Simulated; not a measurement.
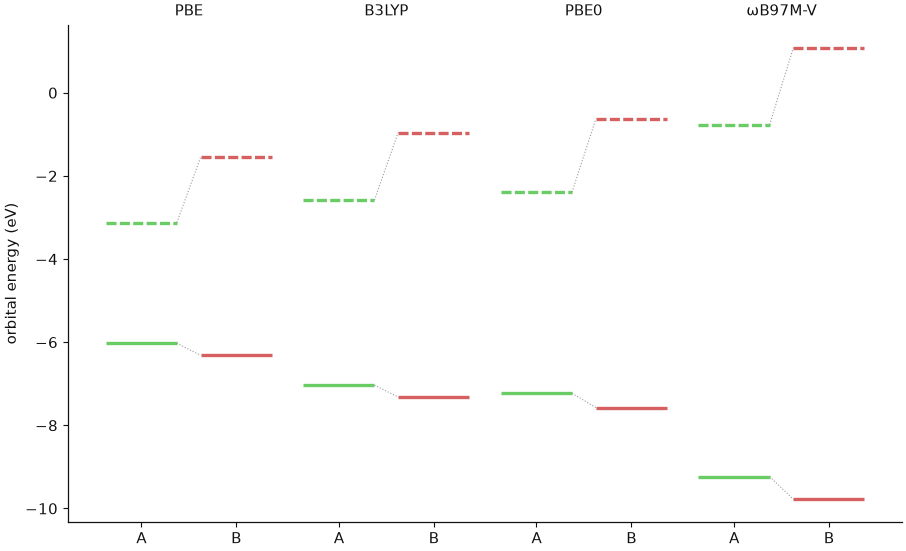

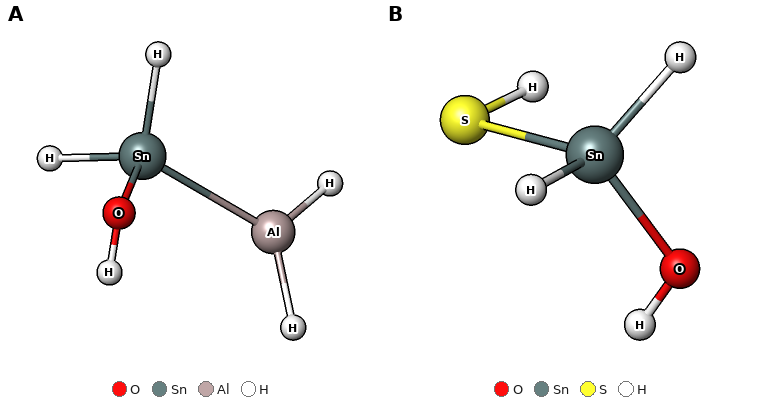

One change: A, AlSnH₅O (SMILES [OH][SnH2][AlH2]), becomes B, SnH₄SO (SMILES [OH][SnH2][SH]). AlH₂ on Sn is replaced by SH. HOMO (solid) and LUMO (dashed) computed in def2-TZVPP at PBE0-D4/def2-TZVP geometries, both minima by their frequencies, gas phase. Empty levels above zero depend strongly on the basis.

What does the change do to HOMO and LUMO?

PBE: the HOMO falls by 0.29 eV, the LUMO rises by 1.57 eV, and the separation goes from 2.90 to 4.76 eV. B3LYP: the HOMO falls by 0.29 eV, the LUMO rises by 1.63 eV, and the separation goes from 4.45 to 6.36 eV. PBE0: the HOMO falls by 0.34 eV, the LUMO rises by 1.76 eV, and the separation goes from 4.84 to 6.94 eV. ωB97M-V: the HOMO falls by 0.54 eV, the LUMO rises by 1.85 eV, and the separation goes from 8.47 to 10.86 eV.

Do the functionals agree on the effect?

They agree on the direction for both levels; the HOMO shift lies between −0.54 and −0.29 eV and the LUMO shift between 1.57 and 1.85 eV, while the separations themselves differ by up to 6.1 eV between functionals.

Caveats: core potentials past krypton; spin-orbit coupling is left out, and with Sn it can shift these values.
